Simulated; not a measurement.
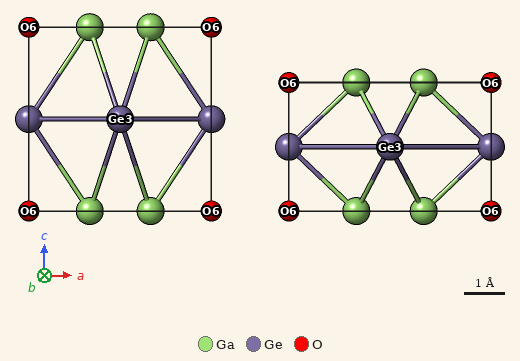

Two geometries of crystalline Ga₂Ge₃O (a generated structure, set up in P6/mmm) (coarse preliminary run), drawn at one scale. One is the start of a relaxation, the other its converged end. Style: ball-and-stick. Shown: the cell of the calculation, along the b axis.

Method: DFT PBE, scalar-relativistic, plane waves, PAW. (plane-wave cutoff 420 eV; k-point mesh 3 × 3 × 6; occupations gaussian; smearing width 0.1 eV; no spin polarisation; cell and atoms relaxed; force threshold 0.04 eV/Å; at most 70 steps)

Which one is relaxed?

The left one is the relaxed one. The atoms keep their places relative to the cell (all moves are under 0.005 Å). Cell: a = b 5.921 → 5.345 Å (−9.7 %), c 3.259 → 4.661 Å (+43.0 %). Volume +16.6 %. Some distances before and after: Ga–Ge 2.362 → 2.795 Å, Ge–Ge 2.960 → 2.673 Å. Bond angles that change, for instance: Ge–Ga–Ge 87.3° → 113.0°, Ge–Ga–Ge 77.6° → 57.1°, Ge–Ga–Ge 137.6° → 148.0°. The space group stays P6/mmm (No. 191). After 13 accepted moves (16 points after the start) the energy has fallen by 555 meV per atom. All forces vanish by symmetry, so only the cell relaxes. Pressure: 25.52 GPa at the start and −0.08 GPa at the end. The SCF was repeated 3 times at an unchanged geometry on a basis and grid sized afresh for the cell, which shifted the energy by 48.3 meV per atom at most. The run took 110 s on 1 thread of Intel(R) Xeon(R) Processor @ 2.70GHz, on a shared host, peak memory 0.44 GiB.
